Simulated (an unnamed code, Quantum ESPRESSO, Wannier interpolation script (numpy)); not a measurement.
**1 ML V on Pt(001), 1 substrate layers: intrinsic Hall effects**

Aim: the intrinsic anomalous Hall and Nernst conductivities of 1 ML V on Pt(001), 1 substrate layers, and how far they are converged.

Main program and level: unnamed code; PBE, plane waves, spinors with spin–orbit coupling; Wannier interpolation.

### 1. The starting structure

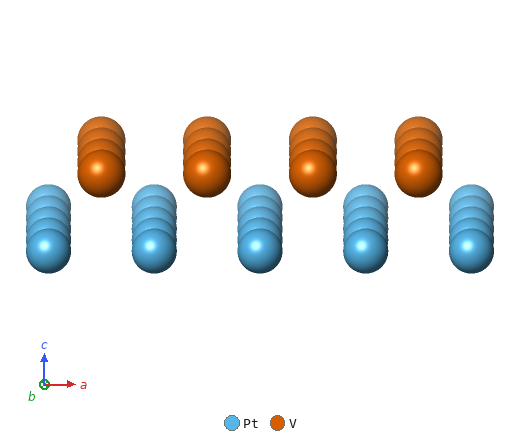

The starting structure, seen nearly edge on (platinum blue, vanadium orange). 4×4×1 cells are drawn. Some periodic images of atoms are drawn too.

The cell holds 2 atoms: 1 Pt and 1 V. Its edges and angles: a = 2.773 Å, b = 2.773 Å, c = 15.894 Å, α = 90.0°, β = 90.0°, γ = 90.0°. pseudomorphic film on a typed substrate lattice, hard-sphere layer spacings, unrelaxed, 14 A of vacuum. Vacuum lies along c.

Structure file:

```cif
data_structure
_symmetry_space_group_name_H-M 'P 1'
_symmetry_Int_Tables_number 1
_cell_length_a 2.7731
_cell_length_b 2.7731
_cell_length_c 15.8945
_cell_angle_alpha 90.000
_cell_angle_beta 90.000
_cell_angle_gamma 90.000
_cell_volume 122.23
loop_
_atom_site_label
_atom_site_type_symbol
_atom_site_fract_x
_atom_site_fract_y
_atom_site_fract_z
_atom_site_occupancy
Pt1 Pt 0.00000 0.00000 0.44040 1
V2 V 0.50000 0.50000 0.55959 1
```

 

### 2. The state with spin–orbit coupling

Anomalous and spin Hall currents need spin–orbit coupling here, so the states are spinors from the start. The run fixes the density and the energy scale for the windows of the Wannier step. With the coupling on, the direction of the moments lowers the symmetry and decides which components may be finite. A path through the zone is solved too, as a test for the model.

Starting order: parallel moments, majority spin along (0.00, 0.00, 1.00).

input.yaml

```yaml
crystal:
  lattice:
    - [2.773131, 0.0, 0.0]
    - [0.0, 2.773131, 0.0]
    - [0.0, 0.0, 15.894474]
  atoms:
    - { symbol: Pt, position: [0.0, 0.0, 0.440405], spin: 0.6, spin_axis: [0.0, 0.0, 1.0] }
    - { symbol: V, position: [0.5, 0.5, 0.559595], spin: 1.5, spin_axis: [0.0, 0.0, 1.0] }
kpoints:
  mp_grid: { grid: [8, 8, 1] }
  band_path:
    path: [[0.0, 0.0, 0.0], [0.0, 0.5, 0.0], [0.5, 0.5, 0.0], [0.0, 0.0, 0.0]]
    npoints: 15
scf:
  occupations: { method: fermi_dirac, width: 0.05 }
  n_extra_bands: 23
  max_iter: 120
hamiltonian:
  xc: pbe
  pseudopotentials: { kind: nc_fr }
magnetization:
  noncollinear: true
  spin_orbit: true
basis:
  ecutwfc: 910.0
output:
  write_bands: true
  eigenvalues: true
checkpoint:
  write: ck
```

Launch:

```bash
$ dft run input.yaml --threads 2 --pin off --max-ram 6144MiB --backend cpu --events-out ev --progress --plain --runs-dir out
```

Numbers of over 12 decimals in the logs are rounded to 6 here.

What it wrote:

```text
Warning: basis.ecutwfc = 910 eV is below the records' recommended 1142.878222 eV, and the density's cutoff is lower with it unless basis.ecutrho_ratio is high enough to keep the records' density cutoff: compare with a run at a higher cutoff
scf.n_extra_bands = 23 over 31 filled bands (N_el = 31.0): the run solves 54 bands
Engine: dft, aarch64-unknown-linux-gnu
Pseudopotentials: kind: nc_fr
Pseudopotential: Pt, nc_fr, valence charge 18, recommended cutoff 1142.878222 eV (normal), Pt.nc_fr.paw (PseudoDojo's, or run here from an input of PseudoDojo's: the run reads no file of this project's for it)
Pseudopotential: V, nc_fr, valence charge 13, recommended cutoff 1142.878222 eV (normal), V.nc_fr.paw (PseudoDojo's, or run here from an input of PseudoDojo's: the run reads no file of this project's for it)
Functional definition: PBE
  parameter kappa = 0.804
  parameter beta = 0.066725
  exchange = pbe_x(kappa = kappa, mu = beta*pi^2/3)
  correlation = pbe_c(beta = beta)
Crystal: 2 atoms, lattice volume = 122.233 Å³
Basis set: ecut = 910 eV, 7623 PW (Γ)
Bands: 54, of which v1, the nominal top of the filled ones, is band 31 counted from 1 (30 counted from 0)
Symmetry: 4 space group operations + 4 with time reversal
Magnetic group: BNS 99.167 (UNI 827), of the structure as read, at distance tolerance 5.0e-5 Å
k-points: 15 of 64 (time reversal used)
Projection manifold: j_resolved (fully-relativistic pseudo-atomic orbitals)
Non-local potential: Pt, projectors of the file, l = 0: 2, l = 1: 4, l = 2: 4, l = 3: 4
Non-local potential: V, projectors of the file, l = 0: 2, l = 1: 4, l = 2: 4
Initial density: superposition of atomic densities (neutral atoms: chi_scale 0, normalization atom)
Starting moments: Σ|m| = 2.1 μB on 2 of 2 sites
Initial wavefunctions: pseudopotential atomic-orbital guess
Functional: x = pbe(κ = 0.804, μ = 0.219515), c = pbe(β = 0.066725)
SCF iter   1: F=—  HF=-5568.334083 eV  |F-HF|=—  |Δ(HF+E_count)|=         —  Δρ=1.02e-1  dr2=4.68e1  dr2_m=2.60e-1  ethr=3.10e-3  |M|=1.61e0 ∫|m|=1.63e0 μB  |m|>n=1.2e-1 m-floor=1.2e-1 τ_xc=0.0e0 mc-row=1.2e-1  β_m=0.30  ⟨swp⟩=12.7  Hψ=6410  notcnv=0  defer=120
preconditioner: auto → none  [metal: Δε(μ)=0.027 eV  Ē_g=8.581 eV  σ=0.050 eV  W_gap=0.13  n_scr=10 (ndim 8)  ℏωp=13.0 eV  f_vac=0.623  D(μ)=4.13/eV (n_scr^D=32)  sad-step TF]
SCF iter   2: F=—  HF=-5567.473689 eV  |F-HF|=—  |Δ(HF+E_count)|=   8.60e-1  Δρ=6.85e-2  dr2=1.13e1  dr2_m=4.72e-1  ethr=3.10e-3  |M|=1.18e0 ∫|m|=1.18e0 μB  |m|>n=5.1e-2 m-floor=5.1e-2 τ_xc=4.6e-3 mc-row=5.1e-2 uncertified=81  β_m=0.30  ⟨swp⟩=4.2  Hψ=1985  notcnv=0  defer=182
SCF iter   3: F=—  HF=-5566.265517 eV  |F-HF|=—  |Δ(HF+E_count)|=    1.21e0  Δρ=2.64e-2  dr2=1.35e0  dr2_m=1.62e-1  ethr=3.10e-3  |M|=1.27e0 ∫|m|=1.29e0 μB  |m|>n=5.8e-2 m-floor=5.8e-2 τ_xc=4.3e-3 mc-row=5.8e-2 uncertified=70  β_m=0.30  ⟨swp⟩=4.5  Hψ=1820  notcnv=0  defer=192
SCF iter   4: F=—  HF=-5566.198901 eV  |F-HF|=—  |Δ(HF+E_count)|=   6.66e-2  Δρ=1.52e-2  dr2=5.13e-1  dr2_m=6.47e-2  ethr=3.10e-3  |M|=1.30e0 ∫|m|=1.35e0 μB  |m|>n=5.4e-2 m-floor=5.4e-2 τ_xc=3.3e-3 mc-row=5.4e-2 uncertified=32  β_m=0.30  ⟨swp⟩=2.9  Hψ=1202  notcnv=0  defer=174
SCF iter   5: F=—  HF=-5566.188209 eV  |F-HF|=—  |Δ(HF+E_count)|=   1.07e-2  Δρ=1.14e-2  dr2=1.20e-2  dr2_m=3.65e-2  ethr=1.66e-3  |M|=1.30e0 ∫|m|=1.36e0 μB  |m|>n=3.6e-2 m-floor=3.7e-2 τ_xc=3.4e-3 mc-row=3.7e-2 uncertified=286  β_m=0.30  ⟨swp⟩=2.4  Hψ=755  notcnv=0  defer=174
SCF iter   6: F=—  HF=-5566.198227 eV  |F-HF|=—  |Δ(HF+E_count)|=   1.00e-2  Δρ=9.12e-3  dr2=6.51e-3  dr2_m=2.34e-2  ethr=3.88e-5  |M|=1.27e0 ∫|m|=1.35e0 μB  |m|>n=1.3e-2 m-floor=1.5e-2 τ_xc=3.8e-3 mc-row=1.5e-2 uncertified=3369  β_m=0.30  ⟨swp⟩=3.5  Hψ=1542  notcnv=0  defer=168
SCF iter   7: F=—  HF=-5566.202871 eV  |F-HF|=—  |Δ(HF+E_count)|=   4.64e-3  Δρ=6.77e-3  dr2=1.96e-2  dr2_m=1.30e-2  ethr=2.10e-5  |M|=1.28e0 ∫|m|=1.35e0 μB  |m|>n=1.2e-2 m-floor=1.9e-2 τ_xc=4.3e-3 mc-row=1.9e-2 uncertified=4762  β_m=0.30  ⟨swp⟩=2.7  Hψ=959  notcnv=0  defer=168
Mixer restart at iter 7: flushing history
spin-set hold released at iteration 7 (site moments contracting): the magnetisation degrees of freedom join the quasi-Newton model from the next iteration; the mixer history was flushed
SCF iter   8: F=—  HF=-5566.230204 eV  |F-HF|=—  |Δ(HF+E_count)|=   2.73e-2  Δρ=1.01e-2  dr2=6.16e-1  dr2_m=7.16e-3  ethr=2.10e-5  |M|=1.27e0 ∫|m|=1.37e0 μB  |m|>n=1.2e-2 m-floor=1.2e-2 τ_xc=5.0e-3 mc-row=1.2e-2 uncertified=4309  β_m=0.09  ⟨swp⟩=3.5  Hψ=1580  notcnv=0  defer=170  recentre
SCF iter   9: F=—  HF=-5566.204071 eV  |F-HF|=—  |Δ(HF+E_count)|=   2.61e-2  Δρ=6.17e-3  dr2=2.11e-2  dr2_m=1.08e-2  ethr=2.10e-5  |M|=1.28e0 ∫|m|=1.36e0 μB  |m|>n=1.8e-2 m-floor=1.9e-2 τ_xc=4.6e-3 mc-row=1.9e-2 uncertified=4438  β_m=0.02  ⟨swp⟩=2.9  Hψ=1393  notcnv=0  defer=170
[...]
SCF iter  17: F=—  HF=-5566.210907 eV  |F-HF|=—  |Δ(HF+E_count)|=   3.11e-4  Δρ=3.87e-4  dr2=3.20e-5  dr2_m=4.23e-5  ethr=1.76e-7  |M|=1.36e0 ∫|m|=1.48e0 μB  |m|>n=3.1e-4 m-floor=3.1e-4 τ_xc=1.8e-2 mc-row=3.1e-4 uncertified=1284  β_m=0.69  ⟨swp⟩=3.3  Hψ=1331  notcnv=0  defer=168
SCF iter  18: F=—  HF=-5566.210953 eV  |F-HF|=—  |Δ(HF+E_count)|=   4.63e-5  Δρ=1.90e-4  dr2=1.87e-5  dr2_m=1.05e-5  ethr=1.03e-7  |M|=1.38e0 ∫|m|=1.50e0 μB  |m|>n=2.2e-4 m-floor=2.4e-4 τ_xc=1.8e-2 mc-row=2.4e-4 uncertified=1141  β_m=0.67  ⟨swp⟩=3.1  Hψ=1347  notcnv=0  defer=168
SCF iter  19: F=—  HF=-5566.210967 eV  |F-HF|=—  |Δ(HF+E_count)|=   1.36e-5  Δρ=1.19e-4  dr2=1.02e-4  dr2_m=2.23e-6  ethr=6.03e-8  |M|=1.38e0 ∫|m|=1.51e0 μB  |m|>n=2.2e-4 m-floor=2.2e-4 τ_xc=1.8e-2 mc-row=2.2e-4 uncertified=1249  β_m=0.53  ⟨swp⟩=2.8  Hψ=1175  notcnv=0  defer=170  recentre
SCF iter  20: F=—  HF=-5566.210962 eV  |F-HF|=—  |Δ(HF+E_count)|=   4.93e-6  Δρ=1.16e-4  dr2=3.68e-5  dr2_m=4.07e-6  ethr=6.03e-8  |M|=1.38e0 ∫|m|=1.50e0 μB  |m|>n=2.2e-4 m-floor=2.4e-4 τ_xc=1.8e-2 mc-row=2.4e-4 uncertified=1106  β_m=0.53  ⟨swp⟩=3.0  Hψ=1086  notcnv=0  defer=170
SCF iter  21: F=—  HF=-5566.210964 eV  |F-HF|=—  |Δ(HF+E_count)|=   2.25e-6  Δρ=6.12e-5  dr2=1.19e-6  dr2_m=1.14e-6  ethr=6.03e-8  |M|=1.38e0 ∫|m|=1.51e0 μB  |m|>n=2.2e-4 m-floor=2.4e-4 τ_xc=1.8e-2 mc-row=2.4e-4 uncertified=1044  β_m=0.64  ⟨swp⟩=2.1  Hψ=769  notcnv=0  defer=170
SCF iter  22: F=—  HF=-5566.210966 eV  |F-HF|=—  |Δ(HF+E_count)|=   2.03e-6  Δρ=2.38e-5  dr2=1.05e-6  dr2_m=2.20e-7  ethr=3.84e-9  |M|=1.39e0 ∫|m|=1.51e0 μB  |m|>n=2.2e-4 m-floor=3.0e-4 τ_xc=1.8e-2 mc-row=3.0e-4 uncertified=1097  β_m=0.54  ⟨swp⟩=3.2  Hψ=1381  notcnv=0  defer=170
SCF iter  23: F=—  HF=-5566.210966 eV  |F-HF|=—  |Δ(HF+E_count)|=   1.91e-8  Δρ=1.94e-5  dr2=2.49e-7  dr2_m=1.39e-7  ethr=3.40e-9  |M|=1.39e0 ∫|m|=1.51e0 μB  |m|>n=2.2e-4 m-floor=2.2e-4 τ_xc=1.8e-2 mc-row=2.2e-4 uncertified=1097  β_m=0.56  ⟨swp⟩=2.4  Hψ=991  notcnv=0  defer=170
SCF iter  24: F=—  HF=-5566.210966 eV  |F-HF|=—  |Δ(HF+E_count)|=   2.62e-7  Δρ=8.42e-6  dr2=1.07e-8  dr2_m=2.94e-8  ethr=3.23e-10  |M|=1.39e0 ∫|m|=1.51e0 μB  |m|>n=2.2e-4 m-floor=2.4e-4 τ_xc=1.8e-2 mc-row=2.4e-4 uncertified=1095  β_m=0.75  ⟨swp⟩=15.5  Hψ=5240  notcnv=0
SCF iter  25: F=—  HF=-5566.210966 eV  |F-HF|=—  |Δ(HF+E_count)|=   6.79e-8  Δρ=4.44e-6  dr2=4.10e-8  dr2_m=6.21e-9  ethr=3.45e-11  |M|=1.39e0 ∫|m|=1.51e0 μB  |m|>n=2.2e-4 m-floor=2.2e-4 τ_xc=1.8e-2 mc-row=2.2e-4 uncertified=1056  β_m=0.57  ⟨swp⟩=6.4  Hψ=2658  notcnv=0
SCF iter  26: F=-5566.210966 eV  HF=-5566.210966 eV  |F-HF|=4.82e-10  |Δ(HF+E_count)|=   3.48e-9  Δρ=1.71e-6  dr2=1.39e-9  dr2_m=1.96e-9  ethr=3.45e-11  |M|=1.39e0 ∫|m|=1.51e0 μB  |m|>n=2.2e-4 m-floor=2.2e-4 τ_xc=1.8e-2 mc-row=2.2e-4 uncertified=1037  ⟨swp⟩=5.8  Hψ=2458  notcnv=0
SCF 1 converged in 26 iterations: F = -5566.210966 eV  dr2 = 1.39e-9
NSCF: frozen V_eff on 46 k-points
SCF converged after 26 iterations
Magnetization: |M| = 1.3895 μB,  M = (+0.0000, -0.0000, +1.3895) μB
Absolute magnetization: 1.5120 μB (∫|m|)
  site 0: m = (-0.0000, -0.0000, -0.0341) μB, |m| = 0.0341 μB  (R = 1.12 Å)
  site 1: m = (+0.0000, -0.0000, +1.1876) μB, |m| = 1.1876 μB  (R = 1.12 Å)
Free energy (F): -5566.210966 eV
Harris-Foulkes:  -5566.210966 eV  (|F-HF|=4.82e-10)
Internal energy: -5566.186291 eV  (E = F + TS)
E sigma→0 (E₀):  -5566.198629 eV
Entropy (-TS):   -0.024675 eV (-12.338 meV/atom)
Fermi energy:    1.328167 eV
--- Per-component energies (eV) ---
  E_band       = -873.372500
  E_kinetic    = 1843.547471
  E_local      = -21850.887579  (includes V_loc(G=0)·N_el)
  E_nonlocal   = 226.327345
  E_hartree    = 9840.564267
  E_xc         = -956.783866
  E_vxc        = -773.488138  (∫ρ·V_xc dr)
  E_ewald      = 5331.046071
  E_smearing   = -0.024675  (= −TS)
  E_closure    = -0.000000  (closes the sum)
  Σ components = -5566.210966   (vs F -5566.210966, Δ=0.00e0)
--- Band table (eV; the first three rows and the last of 15) ---
  k-point 0: bands = [... 27 lower, -0.0431, 0.1167, 0.6643, 0.6745, 1.0028, 1.0242, 1.8551, 2.2654, ... 19 higher]
  k-point 1: bands = [... 27 lower, 0.1627, 0.5173, 0.6296, 0.6875, 0.8349, 0.9734, 1.6423, 1.8892, ... 19 higher]
  k-point 2: bands = [... 27 lower, 0.0691, 0.2363, 0.2859, 0.8408, 1.0431, 1.2916, 1.8309, 1.9123, ... 19 higher]
  k-point 14: bands = [... 27 lower, 1.5125, 1.8394, 1.8610, 2.0184, 2.2224, 2.3853, 3.2582, 3.5050, ... 19 higher]
```

The job ended after 2.6 min (2 threads of Arm Neoverse V1, shared host; peak memory 1.2 GiB; 5.2 min of CPU time).

In the SCF lines HF is the Harris–Foulkes energy and dr2 the Hartree energy of the density residual, in eV; the loop may stop once dr2 is under the threshold and the program's other checks hold. Hψ counts applications of the Hamiltonian.

This step gave:

```yaml
fermi_energy: 1.328 eV
magnetization: 1.390 μB
```

Spin moment about the atom, smooth weight 0.5 Å wide by atom:

```csv
atom,x (μB),y (μB),z (μB),size
Pt1,0.00,0.00,-0.02,0.02
V2,0.00,0.00,1.11,1.11
```

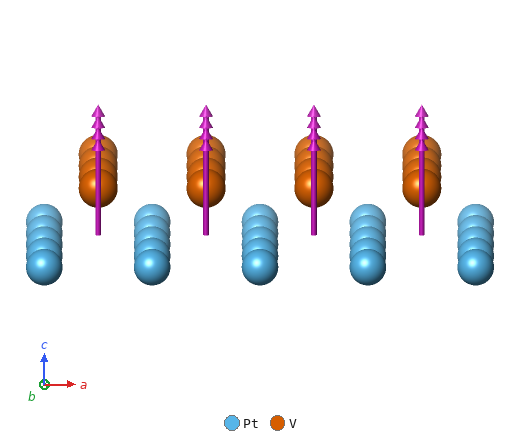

Spin moment about the atom, smooth weight 0.5 Å wide as arrows, the longest 1.11 μB. 4×4×1 cells are drawn. Some periodic images of atoms are drawn too.

The run ends ferromagnetic; some typed moments changed sign, turned or fell under 0.15 μB.

The cutoff lies under the one recommended for these potentials, to save time; total energies need not be converged at it.

### 3. Overlaps and projections

Hall sums need up to millions of k-points, far too many to solve directly. Wannier functions carry the Hamiltonian from a coarse mesh to any point. States in the frozen window are kept exactly on the mesh, and the wide outer window gives the s and p orbitals states to project on.

Trial orbitals: Pt 6s, Pt 6p, Pt 5d, V 4s, V 4p and V 3d (36 spinor functions). The windows are counted from the Fermi energy of the run before: outer to 38.0 eV above it, frozen to 3.0 eV.

input.yaml, the sections that differ from step 2:

```yaml
kpoints:
  mp_grid: { grid: [8, 8, 1] }
checkpoint:
  read: ck
  post_process_only: true
output:
  wannier:
    kmesh: [5, 5, 1]
    projections:
      - { species: Pt, l: s, shell: 6 }
      - { species: Pt, l: p, shell: 6 }
      - { species: Pt, l: d, shell: 5 }
      - { species: V, l: s, shell: 4 }
      - { species: V, l: p, shell: 4 }
      - { species: V, l: d, shell: 3 }
    seedname: w
    disentanglement:
      window: [-6.08, 39.33]
      frozen_window: [-6.08, 4.33]
      conv_tol: 1.0e-07
      mix: 1.0
    minimise: true
    conv_tol: 1.0e-05
    max_iter: 1500
    write_tb: true
    ahc: { kmesh: [15, 15, 1], sigma_tolerance_s_per_cm: 25.0 }
# crystal, scf, hamiltonian, magnetization, basis: as in step 2
```

What it wrote:

```text
[...]
Pt: the file doesn't list 6p, so it is added from the neutral free atom
V: the file doesn't list 4p, so it is added from the neutral free atom
[...]
Crystal: 2 atoms, lattice volume = 122.233 Å³
Basis set: ecut = 910 eV, 7623 PW (Γ)
Bands: 54, of which v1, the nominal top of the filled ones, is band 31 counted from 1 (30 counted from 0)
Symmetry: 4 space group operations + 4 with time reversal
[...]
k-points: 15 of 64 (time reversal used)
Projection manifold: j_resolved (fully-relativistic pseudo-atomic orbitals)
[...]
Stability of the state it starts from, as read at its close in the noncollinear treatment: not read negative (Ritz values of 1 − χ₀K, real part plus size of imaginary part, from 0.20 to 0.23, by its mixing steps under the symmetry group of the SCF that read it)
Starting moments: Σ|m| = 2.1 μB on 2 of 2 sites; this step starts from the density that it was given
[...]
NSCF: frozen V_eff on 15 k-points
SCF 1: post-processed at a frozen density
[...]
the Wannier pass solved 8 of the 25 points of its mesh, and has the states at the others by symmetry: states obtained by the crystal's operations at points that were solved too leave a residual of 3.38e-13 eV (read by the count's bands and the next), within 1.11e-5 eV
[...]
post-processed at a frozen density (a non-self-consistent diagonalisation pass)
Frozen density: held to its close (this run's Kohn–Sham map moves it by 1.000 times the closing residual that it is held to, a close tighter than 2.5e-8 e/Å³ being held as that figure; up to 4 times is held)
Magnetization: |M| = 1.3895 μB,  M = (+0.0000, -0.0000, +1.3895) μB
Absolute magnetization: 1.5120 μB (∫|m|)
  site 0: m = (-0.0000, -0.0000, -0.0341) μB, |m| = 0.0341 μB  (R = 1.12 Å)
  site 1: m = (+0.0000, -0.0000, +1.1876) μB, |m| = 1.1876 μB  (R = 1.12 Å)
Free energy (F): -5566.210966 eV
[...]
Internal energy: -5566.186291 eV  (E = F + TS)
E sigma→0 (E₀):  -5566.198629 eV
Entropy (-TS):   -0.024675 eV (-12.338 meV/atom)
Fermi energy:    1.328167 eV
[...]
--- Band table (eV; the first three rows and the last of 15) ---
  k-point 0: bands = [... 27 lower, -0.0431, 0.1167, 0.6643, 0.6745, 1.0028, 1.0242, 1.8551, 2.2654, ... 19 higher]
  k-point 1: bands = [... 27 lower, 0.1627, 0.5173, 0.6296, 0.6875, 0.8349, 0.9734, 1.6423, 1.8892, ... 19 higher]
  k-point 2: bands = [... 27 lower, 0.0691, 0.2363, 0.2859, 0.8408, 1.0431, 1.2916, 1.8309, 1.9123, ... 19 higher]
  k-point 14: bands = [... 27 lower, 1.5125, 1.8394, 1.8610, 2.0184, 2.2224, 2.3853, 3.2582, 3.5050, ... 19 higher]
Wannier search: line search 1 of at most 1500: gauge-dependent spread (as the search counts it) 38.7429195 Å², largest recent change 6.1e-1 Å² and fall left 5.6e0 Å² against conv_tol 1.0e-5 Å², 0 stops escaped
[...]
WARN: <dir> 94 periodic images of 94 elements of H(R) lie 4.88e-4 to 1.95e-3 Å beyond their element's nearest image, near the 9.77e-4 Å window within which an element is shared among its images; whether they share it moves the interpolated H(k) by 8.0e-3 eV (Frobenius norm, root mean square over the Brillouin zone); at the model's own mesh points H(k) does not change
```

Wall time 8.3 min (2 threads); peak memory 2.1 GiB.

This step gave:

```
gauge-invariant spread                         : 29.56 Å²
total spread                                   : 34.49 Å²
line searches of the spread                    : 102
subspace iterations                            : 1433
mean miss of frozen states between mesh points : 0.01169 eV
```

w.ahc.toml

```text
mesh = [15, 15, 1]
sigma_tolerance_s_per_cm = 25.0
# the errors of sigma are of its sum over the zone: they say nothing of the Wannier model that is summed
dis_n_iter = 1433
dis_converged = true
minimise_n_iter = 102
minimise_converged = true
minimise_end = "settled"
b_vectors_match_mmn = true
fermi_source = "both-meshes"

[[fermi]]
fermi_ev = 1.3266
sigma_source = "wannier-interpolation"
sigma_s_per_cm = [-0.7386, -1.7280, -291.7110]

[fermi.scan]
fermi_ev = 1.3266
bz_sum = "stratified"
sigma_s_per_cm = [-0.7386, -1.7280, -291.7110]
sigma_error_s_per_cm = [0.8460, 0.8826, 13.0147]
stratified_sigma_s_per_cm = [-0.7386, -1.7280, -291.7110]
stratified_standard_error_s_per_cm = [0.8460, 0.8826, 13.0147]
near_crossing_error_s_per_cm = 22.2928
filled_states_min_max = [11, 17]
cells_refined = 61

[fermi.scan.terms_ang2]
omega_bar = [-0.0006, 0.0002, -0.0096]
d_a = [0.0043, 0.0084, 0.0116]
d_d = [0.0000, 0.0000, 1.4628]
```

(Part 1 of 2 ends here.)

[Logs and program files are shortened in this print: banners, set-up blocks, solver, clock and traceback lines can be left out without a mark of their own.]

[Logs are printed without paths, hosts, clocks, repeated set-up lines and the standing remarks that a program may print on its own settings, such as how far it seeks lower states.]

[Hosts, paths, dates, database ids (printed as entryN), source tags and the programs' standing remarks are cut or masked in the printed files.]

[Where a cell is said to come from a database of computed structures, the database is the Materials Project.]

[Lattice constants of own cells that a recipe calls measured were typed without a cited source.]

[This study's Quantum ESPRESSO runs used version 7.5.]
